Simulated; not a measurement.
**Changed inputs in constrained RPA: Tl2OsF6 (started from the K2PtCl6 type) (Fm-3m)**

Wanted: the sensitivity and cost of U and J for Tl2OsF6 (started from the K2PtCl6 type) (Fm-3m).

Calculated with an electronic-structure code; constrained RPA on PBEsol, plane waves, PAW.

The structure was built from a prototype and need not be the compound's stable phase.

## Step 1: The starting structure

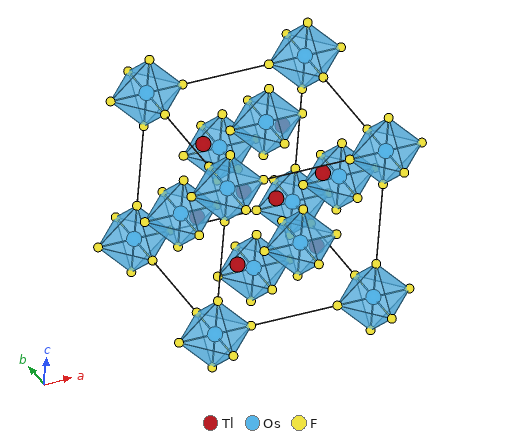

Start, viewed from a free direction; thallium red, osmium blue, fluorine yellow. This picture shows the conventional cell, with its axes. Some periodic images of atoms are drawn too.

The structure was relaxed with PBEsol. The structure type comes from a generator and need not be one that this composition takes. The structure was generated from a model, not taken from a measurement. The runs that relaxed it are not among those shown. The program's search for lower electronic states was switched off, so nothing shows that the state found is the lowest. Spin-orbit coupling is left out unless a step names it. The default PAW set here is soft_2. Its files were made with PBE.

## Step 2: Base: Os t2g, bands v2 to c1, 4×4×4 mesh, medium accuracy

Constrained RPA screens the interaction with every transition except those inside the target bands, which a later many-body model would treat itself.

Input file input.yaml:

```yaml
crystal:
  lattice:
    - [0.0, 4.27669485, 4.27669485]
    - [4.27669485, 0.0, 4.27669485]
    - [4.27669485, 4.27669485, 0.0]
  atoms:
    - { symbol: Tl, position: [0.25, 0.25, 0.25] }
    - { symbol: Tl, position: [0.75, 0.75, 0.75] }
    - { symbol: Os, position: [0.0, 0.0, 0.0] }
    - { symbol: F, position: [0.2275505318, 0.2275505318, 0.7724494682] }
    - { symbol: F, position: [0.7724494682, 0.7724494682, 0.2275505318] }
    - { symbol: F, position: [0.2275505318, 0.7724494682, 0.2275505318] }
    - { symbol: F, position: [0.7724494682, 0.2275505318, 0.7724494682] }
    - { symbol: F, position: [0.7724494682, 0.2275505318, 0.2275505318] }
    - { symbol: F, position: [0.2275505318, 0.7724494682, 0.7724494682] }
kpoints:
  mp_grid: { grid: [8, 8, 8] }
hamiltonian:
  xc: pbesol
scf:
  occupations: { method: gaussian, width: 0.08 }
  n_extra_bands: 19
  max_iter: 150
  lower_state_search: "off"
output:
  crpa:
    kmesh: [4, 4, 4]
    target_bands: [v2, c1]
    projections: [{ species: Os, l: d, shell: 5, orbitals: [dxz, dyz, dxy] }]
  local_orbitals:
    kmesh: [8, 8, 8]
    orbitals: [{ species: Os, l: d, shell: 5, orbitals: [dxz, dyz, dxy] }]
    window: { bands: [v2, c1] }
    seedname: lo
```

Command:

```
dft run input.yaml --threads 4 --pin off --max-ram 14745MiB --backend cpu --events-out ev --progress --plain --runs-dir out
```

Numbers of over 12 decimals in the logs are rounded to 6 here.

The program printed:

```text
scf.n_extra_bands = 19 over 42 filled bands (N_el = 84.0): the run solves 61 bands
Engine: dft, aarch64-unknown-linux-gnu
Pseudopotentials: kind: paw
Pseudopotential: Tl, paw, valence charge 13, recommended cutoff 420 eV (normal), Tl.paw
Pseudopotential: Os, paw, valence charge 16, recommended cutoff 420 eV (normal), Os.paw
Pseudopotential: F, paw, valence charge 7, recommended cutoff 420 eV (normal), F.paw
Functional definition: PBEsol
  exchange = pbesol_x
  correlation = pbesol_c
Crystal: 9 atoms, lattice volume = 156.443 Å³
Basis set: ecut = 420 eV, 3119 PW (Γ)
Bands: 61, of which v1, the nominal top of the filled ones, is band 42 counted from 1 (41 counted from 0)
Symmetry: 48 space group operations
Space group: Fm-3m (ITA 225), of the structure as read, at distance tolerance 5.4e-5 Å
k-points: 29 of 512
Non-local potential: Tl, projectors of the file, l = 0: 2, l = 1: 2, l = 2: 2, l = 3: 1
Non-local potential: Os, projectors of the file, l = 0: 3, l = 1: 2, l = 2: 2, l = 3: 1
Non-local potential: F, projectors of the file, l = 0: 2, l = 1: 2, l = 2: 1
PAW form: soft (Blöchl's): semilocal exchange-correlation on the pseudo side does not see the compensation charge
PAW frozen core: Tl, regenerated for the run's functional, and the local potential with it (the file was generated under x = pbe(κ = 0.804, μ = 0.219515), c = pbe(β = 0.066725))
PAW frozen core: Os, regenerated for the run's functional, and the local potential with it (the file was generated under x = pbe(κ = 0.804, μ = 0.219515), c = pbe(β = 0.066725))
PAW frozen core: F, regenerated for the run's functional, and the local potential with it (the file was generated under x = pbe(κ = 0.804, μ = 0.219515), c = pbe(β = 0.066725))
PAW one-centre angular grid: Tl, 590 points (default); XC on 64 Gauss nodes
PAW one-centre angular grid: Os, 590 points (default); XC on 64 Gauss nodes
PAW one-centre angular grid: F, 110 points (default); XC on 64 Gauss nodes
Initial density: superposition of atomic densities (neutral atoms: chi_scale 0, normalization atom), corrected by the library's trained network
Initial wavefunctions: pseudopotential atomic-orbital guess
Functional: x = pbesol(κ = 0.804, μ = 0.123457), c = pbesol(β = 0.046)
SCF iter   1: F=—  HF=-38643.255635 eV  |F-HF|=—  |Δ(HF+E_count)|=         —  Δρ=1.39e-2  dr2=2.33e-1  ethr=1.77e-3  ⟨swp⟩=5.3  Hψ=6608  notcnv=0  defer=218
preconditioner: auto → LDOS  [metal: Δε(μ)=0.004 eV  Ē_g=17.000 eV  σ=0.080 eV  W_gap=0.03  n_scr=50 (ndim 8)  ℏωp=25.9 eV  f_vac=0.120  D(μ)=28.33/eV (n_scr^D=530)  β→1.0]
SCF iter   2: F=—  HF=-38643.220176 eV  |F-HF|=—  |Δ(HF+E_count)|=   3.55e-2  Δρ=6.65e-3  dr2=8.43e-2  ethr=2.78e-4  ⟨swp⟩=2.9  Hψ=3328  notcnv=0  defer=289
[...]
SCF iter   9: F=-38643.204531 eV  HF=-38643.204530 eV  |F-HF|=1.56e-8  |Δ(HF+E_count)|=   8.05e-7  Δρ=6.27e-6  dr2=3.23e-8  ethr=1.19e-10  ⟨swp⟩=8.8  Hψ=8279  notcnv=0
SCF 1 converged in 9 iterations: F = -38643.204531 eV  dr2 = 3.23e-8
[...]
NSCF: frozen V_eff on 32 k-points
NSCF: frozen V_eff on 8 k-points
[...]
cRPA screening: q 1/64
cRPA screening: q 2/64
cRPA screening: q 10/64 (q-point 3)
cRPA screening: q 14/64 (q-point 6)
cRPA screening: q 20/64 (q-point 7)
cRPA screening: q 44/64 (q-point 8)
cRPA screening: q 56/64 (q-point 11)
cRPA screening: q 59/64 (q-point 28)
SCF converged after 9 iterations
Free energy (F): -38643.204531 eV
Harris-Foulkes:  -38643.204530 eV  (|F-HF|=1.56e-8)
Internal energy: -38643.110169 eV  (E = F + TS)
E sigma→0 (E₀):  -38643.157350 eV
Entropy (-TS):   -0.094361 eV (-10.485 meV/atom)
Fermi energy:    6.274670 eV
--- Per-component energies (eV) ---
  E_band       = -642.499154
  E_kinetic    = 2454.652139
  E_local      = -8128.708426  (includes V_loc(G=0)·N_el)
  E_nonlocal   = 1084.420763
  E_hartree    = 3129.398963
  E_xc         = -1189.372835
  E_vxc        = -1168.637950  (∫ρ·V_xc dr)
  E_paw        = -30069.611983  (= ΣΔE_a)
  E_vpaw       = -1143.031904  (= ΣTr[D̂ρ^β])
  E_aug_tail   = 0.012057  (compensation charges beyond the density's cutoff)
  E_ewald      = -5924.479966
  E_core_change = 0.579119  (= ΣΔE_core)
  E_smearing   = -0.094361  (= −TS)
  E_closure    = -0.000000  (closes the sum)
  Σ components = -38643.204531   (vs F -38643.204531, Δ=0.00e0)
--- Band table (eV; the first three rows and the last of 29) ---
  k-point 0: bands = [... 38 lower, 2.1220, 2.2335, 6.0770, 6.0770, 6.0770, 10.0497, 10.0497, 10.5520, ... 15 higher]
  k-point 1: bands = [... 38 lower, 2.1091, 2.3439, 6.0980, 6.0995, 6.0995, 10.0176, 10.0176, 10.3797, ... 15 higher]
  k-point 2: bands = [... 38 lower, 2.2863, 2.6880, 6.1535, 6.1535, 6.1541, 9.9276, 9.9276, 10.0060, ... 15 higher]
  k-point 28: bands = [... 38 lower, 3.3009, 3.3009, 6.2836, 6.2836, 6.3292, 8.6071, 8.7031, 10.0446, ... 15 higher]
--- cRPA (band scheme, projected local orbitals): target bands 41..43 (1-based), 3 Wannier function(s), 4×4×4 mesh, 86 bands' worth read of 91 solved, ecut_chi 136.0 eV, v(q+G=0) probe_charge, pair densities all_electron ---
  bands read: the sum over 86 bands ends inside a degenerate multiplet in 17 slots, whose members it reads at an even weight; the widest, k=0: bands 86 to 88 (counted from 1) at 1/3 each
  χ-basis size per q: N_G = 537..588
  window electrons = 4.0000, filled by tetrahedron_uncorrected; constrained ε̄⁻¹(q = 0, 0) head = 0.341012; min gauge Gram eig = 0.6804
  Kanamori averages over each shell's own Wannier functions (sites counted from 0, functions from 1):
    Site 2, 5D, 3 of 5 d orbitals (Wannier functions 1, 2, 3; wannier90's mr 2, 3, 5):
      screened: U = 4.4588 eV, U' = 3.7457 eV, J = 0.3024 eV
      screened, to within: U = 1.6e-2 eV, U' = 1.6e-2 eV, J = 6.4e-4 eV
      bare: V = 12.1963 eV, V' = 11.1473 eV, J = 0.4263 eV
  Hermiticity witness max|P − P†| over intra, direct and exchange elements: 8.88e-15 eV (screened), 1.08e-24 eV (bare)
  Reality witness max|Im| over intra, direct and exchange elements: 1.80e-20 eV (screened), 4.51e-20 eV (bare)
```

Wall time 86 s (4 threads of Arm Neoverse V2, shared host); peak memory 1.2 GiB.

Numbers from this step:

- U: 4.459 eV
- U prime (inter-orbital): 3.746 eV
- J: 0.3024 eV
- bare V: 12.20 eV
- bare J: 0.4263 eV
- stated bound on U: 0.01556 eV
- U over bare V: 0.3656
- electrons in the window: 4.000
- head of the constrained inverse dielectric matrix: 0.3410
- least eigenvalue of the projection's overlap: 0.6804
- target functions: 3
- bands in the sums: 86
- r.m.s. miss of the model bands: 2.21e-5 eV
- width of the target bands: 0.2522 eV
- weight of the projected orbitals in the window: 0.7168

On the Os t2g shell, screening brings the on-site interaction from 12.2 eV down to U = 4.46 eV.

## Step 3: Changed: 2×2×2 mesh

input.yaml, as its differences from that of step 2:

```diff
@@ -26,9 +26,4 @@
   crpa:
-    kmesh: [4, 4, 4]
+    kmesh: [2, 2, 2]
     target_bands: [v2, c1]
     projections: [{ species: Os, l: d, shell: 5, orbitals: [dxz, dyz, dxy] }]
-  local_orbitals:
-    kmesh: [8, 8, 8]
-    orbitals: [{ species: Os, l: d, shell: 5, orbitals: [dxz, dyz, dxy] }]
-    window: { bands: [v2, c1] }
-    seedname: lo
```

The program printed:

```text
[...]
Crystal: 9 atoms, lattice volume = 156.443 Å³
Basis set: ecut = 420 eV, 3119 PW (Γ)
Bands: 61, of which v1, the nominal top of the filled ones, is band 42 counted from 1 (41 counted from 0)
Symmetry: 48 space group operations
[...]
k-points: 29 of 512
[...]
SCF iter   1: F=—  HF=-38643.255635 eV  |F-HF|=—  |Δ(HF+E_count)|=         —  Δρ=1.39e-2  dr2=2.33e-1  ethr=1.77e-3  ⟨swp⟩=5.3  Hψ=6608  notcnv=0  defer=218
[...]
SCF iter   9: F=-38643.204531 eV  HF=-38643.204530 eV  |F-HF|=1.56e-8  |Δ(HF+E_count)|=   8.05e-7  Δρ=6.27e-6  dr2=3.23e-8  ethr=1.19e-10  ⟨swp⟩=8.8  Hψ=8279  notcnv=0
SCF 1 converged in 9 iterations: F = -38643.204531 eV  dr2 = 3.23e-8
[...]
NSCF: frozen V_eff on 3 k-points
[...]
cRPA screening: q 1/8
cRPA screening: q 2/8
cRPA screening: q 6/8 (q-point 4)
SCF converged after 9 iterations
Free energy (F): -38643.204531 eV
[...]
Internal energy: -38643.110169 eV  (E = F + TS)
E sigma→0 (E₀):  -38643.157350 eV
Entropy (-TS):   -0.094361 eV (-10.485 meV/atom)
Fermi energy:    6.274670 eV
[...]
--- Band table (eV; the first three rows and the last of 29) ---
  k-point 0: bands = [... 38 lower, 2.1220, 2.2335, 6.0770, 6.0770, 6.0770, 10.0497, 10.0497, 10.5520, ... 15 higher]
  k-point 1: bands = [... 38 lower, 2.1091, 2.3439, 6.0980, 6.0995, 6.0995, 10.0176, 10.0176, 10.3797, ... 15 higher]
  k-point 2: bands = [... 38 lower, 2.2863, 2.6880, 6.1535, 6.1535, 6.1541, 9.9276, 9.9276, 10.0060, ... 15 higher]
  k-point 28: bands = [... 38 lower, 3.3009, 3.3009, 6.2836, 6.2836, 6.3292, 8.6071, 8.7031, 10.0446, ... 15 higher]
[...]
χ-basis size per q: N_G = 537..588
[...]
Site 2, 5D, 3 of 5 d orbitals (Wannier functions 1, 2, 3; wannier90's mr 2, 3, 5):
      screened: U = 4.4528 eV, U' = 3.7393 eV, J = 0.3019 eV
      screened, to within: U = 1.6e-2 eV, U' = 1.6e-2 eV, J = 6.5e-4 eV
      bare: V = 12.2806 eV, V' = 11.2313 eV, J = 0.4257 eV
[...]
```

Elapsed: 15 s, on 4 threads; peak memory 0.9 GiB.

This step gave:

```
U                                                 : 4.453 eV
U prime (inter-orbital)                           : 3.739 eV
J                                                 : 0.3019 eV
bare V                                            : 12.28 eV
bare J                                            : 0.4257 eV
stated bound on U                                 : 0.01575 eV
U over bare V                                     : 0.3626
electrons in the window                           : 4.000
head of the constrained inverse dielectric matrix : 0.3268
least eigenvalue of the projection's overlap      : 0.6804
target functions                                  : 3
bands in the sums                                 : 86
width of the target bands                         : 0.2522 eV
weight of the projected orbitals in the window    : 0.7168
```

On the Os t2g shell, screening brings the on-site interaction from 12.3 eV down to U = 4.45 eV.

## Step 4: Changed: sums over states on smooth products

input.yaml, as its differences from that of step 3:

```diff
@@ -26,4 +26,8 @@
   crpa:
-    kmesh: [2, 2, 2]
+    kmesh: [4, 4, 4]
     target_bands: [v2, c1]
     projections: [{ species: Os, l: d, shell: 5, orbitals: [dxz, dyz, dxy] }]
+    accuracy: sum_over_states
+    pair_densities: pseudo
+    n_empty_bands: 84
+    ecut_chi: 136
```

The program printed:

```text
[...]
Crystal: 9 atoms, lattice volume = 156.443 Å³
Basis set: ecut = 420 eV, 3119 PW (Γ)
Bands: 61, of which v1, the nominal top of the filled ones, is band 42 counted from 1 (41 counted from 0)
Symmetry: 48 space group operations
[...]
k-points: 29 of 512
[...]
χ-basis size per q: N_G = 537..588
[...]
U and J over all bands: no bound (output.crpa.accuracy: sum_over_states); those below are of the sums over the bands read on the sphere of ecut_chi alone
[...]
Site 2, 5D, 3 of 5 d orbitals (Wannier functions 1, 2, 3; wannier90's mr 2, 3, 5):
      screened: U = 4.6113 eV, U' = 3.7748 eV, J = 0.3454 eV
      bare: V = 12.1963 eV, V' = 11.1473 eV, J = 0.4263 eV
[...]
[key lines of the parts left out:]
SCF converged after 9 iterations
Free energy (F): -38643.204531 eV
Fermi energy:    6.274670 eV
```

It took 25 s on 4 threads; peak memory 0.93 GiB.

This variant gives U = 4.61 eV against 4.46 eV. It is a finite sum over empty states with no bound on its error and stays out of the table below.

## Step 5: Changed: smooth pair densities

input.yaml, as its differences from that of step 4:

```diff
@@ -29,5 +29,2 @@
     projections: [{ species: Os, l: d, shell: 5, orbitals: [dxz, dyz, dxy] }]
-    accuracy: sum_over_states
     pair_densities: pseudo
-    n_empty_bands: 84
-    ecut_chi: 136
```

The program printed:

```text
[...]
Crystal: 9 atoms, lattice volume = 156.443 Å³
Basis set: ecut = 420 eV, 3119 PW (Γ)
Bands: 61, of which v1, the nominal top of the filled ones, is band 42 counted from 1 (41 counted from 0)
Symmetry: 48 space group operations
[...]
k-points: 29 of 512
[...]
χ-basis size per q: N_G = 537..588
[...]
Site 2, 5D, 3 of 5 d orbitals (Wannier functions 1, 2, 3; wannier90's mr 2, 3, 5):
      screened: U = 4.4792 eV, U' = 3.7427 eV, J = 0.3128 eV
      screened, to within: U = 1.9e-3 eV, U' = 1.9e-3 eV, J = 1.3e-4 eV
      screened, sum over states alone: U = 4.7759 eV, U' = 3.9203 eV, J = 0.3502 eV
      bare: V = 12.1963 eV, V' = 11.1473 eV, J = 0.4263 eV
[...]
[key lines of the parts left out:]
SCF converged after 9 iterations
Free energy (F): -38643.204531 eV
Fermi energy:    6.274670 eV
```

Elapsed: 1.9 min, on 4 threads; peak memory 1 GiB; 7.3 min of CPU time.

This step gave:

- U: 4.479 eV
- U prime (inter-orbital): 3.743 eV
- J: 0.3128 eV
- bare V: 12.20 eV
- bare J: 0.4263 eV
- stated bound on U: 0.001889 eV
- U over bare V: 0.3673
- electrons in the window: 4.000
- head of the constrained inverse dielectric matrix: 0.3411
- least eigenvalue of the projection's overlap: 0.6804
- target functions: 3
- bands in the sums: 86
- width of the target bands: 0.2522 eV
- weight of the projected orbitals in the window: 0.7168

On the Os t2g shell, screening brings the on-site interaction from 12.2 eV down to U = 4.48 eV.

(Continued in part 2 of 2.)

[Paths, hosts, dates, memory and timing lines, banners, echoed tables and standing remarks are left out of the program output.]

[Logs are printed without paths, hosts, clocks, repeated set-up lines and the standing remarks that a program may print on its own settings, such as how far it seeks lower states.]

[Runs of the session that timed out or met a known fault of the program may be left out.]

[Hosts, paths, dates, database ids (printed as entryN), source tags and the programs' standing remarks are cut or masked in the printed files.]
